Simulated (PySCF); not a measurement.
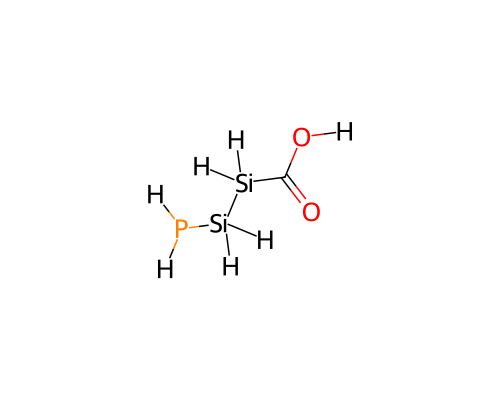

(Drawn from a calculation with PySCF.)

> Give its SMILES.

O=C(O)[SiH2][SiH2]P

> What is the molecular formula?

CH7O2PSi2.

> An optimisation with PBE0-D3(BJ)/def2-SVP gave a structure of which point group?

C1. Other conformers may differ.

The PBE0-D3(BJ)/def2-SVP geometry optimisation behind this (13 atoms in its input) took 2.1 min (wall time) on one thread of Arm Neoverse V2, with a peak memory of 0.55 GiB. The host was shared with other jobs.
